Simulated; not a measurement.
# [Te2]2− ([Te2]2-) at 3 levels

Wanted: a comparison of 3 runs (UPBE/STO-3G, r2SCAN/STO-3G, UMP2/STO-3G) of [Te2]2− ([Te2]2-). 

Program for the calculation: unnamed code.

8 further runs of the same task are left out: 7 that didn't finish, 1 set aside as unsound or not needed.

## (1) The structure to begin with

[Te2]2− has 2 atoms, charge -2, and is taken as a singlet. The Te2–Te1 distance was set to 3.559 Å, away from the relaxed value.

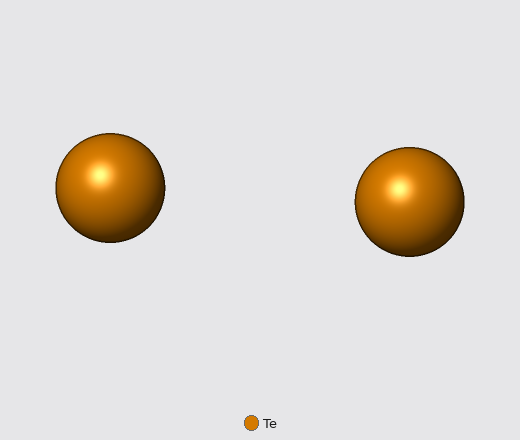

The structure, seen from a chosen angle (tellurium orange).

## (2) The energy at UPBE/STO-3G (run 1)

Contents of input.yaml:

```yaml
crystal:
  periodic: [false, false, false]
  atoms:
    - {symbol: Te, position_ang: [1.571190, 0.534205, 1.343928]}
    - {symbol: Te, position_ang: [-1.047470, -0.356140, -0.895960]}
basis:
  gaussian: {orbitals: STO-3G}
total_charge: -2
magnetization: {spin_polarized: true}
hamiltonian: {xc: {name: PBE}}
accuracy: high
```

On the command line:

```sh
$ dft run input.yaml --threads 1 --pin off --max-ram 2610MiB --events-out events.jsonl --progress --plain --runs-dir runs
```

The log of the run:

```text
Warning: RAYON_NUM_THREADS=1 ignored (pool sized by the plan → 1); use --threads N
Functional definition: PBE
  name "PBE"
  parameter kappa = 0.804
  parameter beta = 0.06672455060314922
  exchange = pbe_x(kappa = kappa, mu = beta*pi^2/3)
  correlation = pbe_c(beta = beta)
639 factors; integrals over basis functions are off by at most 5.3e-9 eV
mean field evaluation 1: about -356384.3565 eV, gradient 1.8e0 eV
mean field evaluation 2: about -356384.4097 eV, gradient 1.1e0 eV
mean field evaluation 4: about -356384.4265 eV, gradient 2.3e-2 eV
mean field evaluation 8: about -356384.4265 eV, gradient 2.3e-5 eV
mean field evaluation 16: about -356383.0195 eV, gradient 4.1e-1 eV
mean field evaluation 32: about -356384.4287 eV, gradient 3.2e-1 eV
mean field -356384.42651738 eV, -13096.8861084732 hartree, gradient 1.7e-9 eV, S^2 0.000000; 6 other end points of the search recorded, 0 dependent functions left out
reference -356384.42651937 eV, -13096.8861085464 hartree; 53, 53 occupied and 1, 1 virtual orbitals, 639 factors
Total energy: -356384.42651937 eV, -13096.8861085464 hartree
```

It took 8.1 s on 1 thread of Arm Neoverse V1, shared host; peak memory 0.15 GiB.

## (3) The energy at r2SCAN/STO-3G (run 2)

Contents of job.yaml:

```yaml
crystal:
  periodic: [false, false, false]
  atoms:
    - {symbol: Te, position_ang: [1.571190, 0.534205, 1.343928]}
    - {symbol: Te, position_ang: [-1.047470, -0.356140, -0.895960]}
basis:
  gaussian:
    orbitals: STO-3G
total_charge: -2
hamiltonian:
  xc: r2scan
accuracy: high
```

On the command line:

```sh
$ dft run job.yaml --threads 1 --pin off --max-ram 2610MiB --events-out events.jsonl --progress --plain --runs-dir runs
```

The log of the run:

```text
Warning: RAYON_NUM_THREADS=1 ignored (pool sized by the plan → 1); use --threads N
Functional definition: r2SCAN
  name "r2SCAN"
  parameter k0 = 0.174
  parameter k1 = 0.065
  parameter a1 = 4.9479
  exchange = r2scan_x(k0 = k0, k1 = k1, a1 = a1)
  correlation = r2scan_c
639 factors; integrals over basis functions are off by at most 5.3e-9 eV
mean field evaluation 1: about -356428.7123 eV, gradient 2.4e0 eV
mean field evaluation 2: about -356428.7609 eV, gradient 1.2e0 eV
mean field evaluation 4: about -356428.6651 eV, gradient 3.6e-2 eV
mean field evaluation 8: about -356428.6651 eV, gradient 7.9e-6 eV
mean field evaluation 16: about -356424.3555 eV, gradient 3.6e-1 eV
mean field -356428.66514412 eV, -13098.5118480199 hartree, gradient 3.0e-10 eV, S^2 0.000000; 0 other end points of the search recorded, 0 dependent functions left out
reference -356428.66514449 eV, -13098.5118480335 hartree; 53, 53 occupied and 1, 1 virtual orbitals, 639 factors
Total energy: -356428.66514449 eV, -13098.5118480335 hartree
```

Run time: 6.6 s. Hardware: 1 thread of Arm Neoverse V1, shared host; peak memory 0.16 GiB.

## (4) The energy at UMP2/STO-3G (run 3)

Contents of input.yaml:

```yaml
crystal:
  periodic: [false, false, false]
  atoms:
    - {symbol: Te, position_ang: [1.571190, 0.534205, 1.343928]}
    - {symbol: Te, position_ang: [-1.047470, -0.356140, -0.895960]}
basis:
  gaussian:
    orbitals: STO-3G
total_charge: -2
magnetization:
  spin_polarized: true
correlation:
  method: mp2
  frozen_orbitals: {Te: 18}
accuracy: high
```

On the command line:

```sh
$ dft run input.yaml --threads 1 --pin off --max-ram 2610MiB --events-out events.jsonl --progress --plain --runs-dir runs
```

The log of the run (excerpt; [...] marks lines left out):

```text
Warning: RAYON_NUM_THREADS=1 ignored (pool sized by the plan → 1); use --threads N
Functional definition: HF
  name "HF"
[...]
639 factors; integrals over basis functions are off by at most 5.3e-9 eV
[...]
mean field -356302.68528582 eV, -13093.8821736195 hartree, gradient 8.5e-9 eV, S^2 0.705718; 11 other end points of the search recorded, 0 dependent functions left out
36 core orbitals not correlated: weight in the atoms' cores, before any rotation towards them, 1.000 or more for the frozen orbitals, at most 0.000 for the correlated occupied ones
reference -356302.68528582 eV, -13093.8821736195 hartree; 17, 17 occupied and 1, 1 virtual orbitals, 639 factors
second order -0.06886191 eV of doubles, -0.00000000 eV of singles
Total energy: -356302.75414773 eV, -13093.8847042482 hartree
```

It took 5.1 s on 1 thread of Arm Neoverse V1, shared host; peak memory 0.21 GiB.

## (5) The series

| run | level | frozen core orbitals | energy (Eh) | wall time |
| --- | --- | --- | --- | --- |
| 1 | UPBE/STO-3G | – | -13096.886109 | 8.1 s |
| 2 | r2SCAN/STO-3G | – | -13098.511848 | 6.6 s |
| 3 | UMP2/STO-3G | 36 | -13093.884704 | 5.1 s |

## (6) Summary of results

```
                                           quantity            value
                                run 3: total energy  -13093.88470 Eh
run 3: correlation energy (36 core orbitals frozen)         -2.5 mEh
           run 3: ⟨S²⟩ of the reference determinant            0.706
```

In words: Totals of different functionals can't be ranked against each other. In runs 1, 2, 3 the basis is minimal, so the values are rough. In runs 1, 2, 3 relativity is left out where basis or elements ask for it. Spin contamination of the reference: run 3 ⟨S²⟩ = 0.71. Where it is this large, the reference is a mixture of spin states, and values that rest on it are in doubt. All runs together took 20 s, the longest 8.1 s.
